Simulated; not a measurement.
# Single-point calculation of CH$_{3}$

System: CH$_{3}$, multiplicity 2.
Method: SVWN5/def2-TZVPP, UKS.

The geometry was optimised with PBE0/def2-SVP.

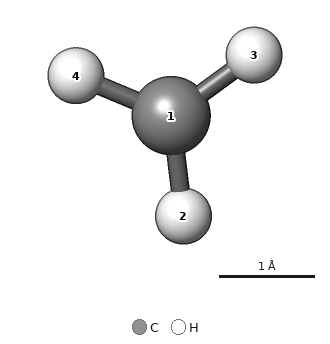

Fig. 1: The structure as given in the input (ball-and-stick view, seen at a tilt; atoms are numbered from 1 in the order of the input). Bond lengths as drawn: C–H 1.09 Å.

**Input**
```yaml
crystal:
  periodic: [false, false, false]
  atoms:
    - {symbol: C, position_ang: [0.251691, -0.098821, 0.033248]}
    - {symbol: H, position_ang: [0.064259, -0.217130, 1.100794]}
    - {symbol: H, position_ang: [0.022566, -0.913617, -0.654059]}
    - {symbol: H, position_ang: [0.668284, 0.834269, -0.346983]}
basis:
  gaussian: {orbitals: def2-TZVPP}
total_charge: 0
hamiltonian: {xc: {name: SVWN5}}
magnetization: {spin_polarized: true, initial_magnetization: 1}
```

Run on 1 thread of Arm Neoverse V2, 24 GiB of memory available, shared host.

Command:
```bash
dft run molecule.yaml --threads 1 --pin off --max-ram 3480MiB --events-out events.jsonl --progress --plain --runs-dir runs
```

**Log**
```
Functional definition: SVWN5
  name "SVWN5"
  exchange = slater_x
  correlation = vwn5_c
357 factors; their error is unknown
mean field evaluation 1: about -1068.6348 eV, gradient 3.1e1 eV
mean field evaluation 2: about -1064.4735 eV, gradient 3.9e1 eV
mean field evaluation 4: about -1073.3101 eV, gradient 7.9e-2 eV
mean field evaluation 8: about -1073.3016 eV, gradient 5.3e-3 eV
mean field -1073.30159153 eV, -39.4431059788 hartree, gradient 7.8e-6 eV, S^2 0.752510; 0 other end points of the search recorded, 0 dependent functions left out
reference -1073.30161578 eV, -39.4431068701 hartree; 5, 4 occupied and 68, 69 virtual orbitals, 357 factors
Total energy: -1073.30161578 eV, -39.4431068701 hartree
```

**Summary**

```json
{"quantity": "outcome", "value": "converged"}
{"quantity": "total energy", "value": "−39.443107 hartree"}
{"quantity": "basis functions", "value": "73"}
{"quantity": "⟨S²⟩", "value": "0.753"}
{"quantity": "SCF solution under orbital rotations", "value": "stable"}
{"quantity": "peak memory", "value": "0.085 GiB"}
```

Cost: the run behind this (4 atoms in its input) needed 0.36 s (wall time) on one thread of Arm Neoverse V2. The machine was shared, so the time is rough. The program was a development build.
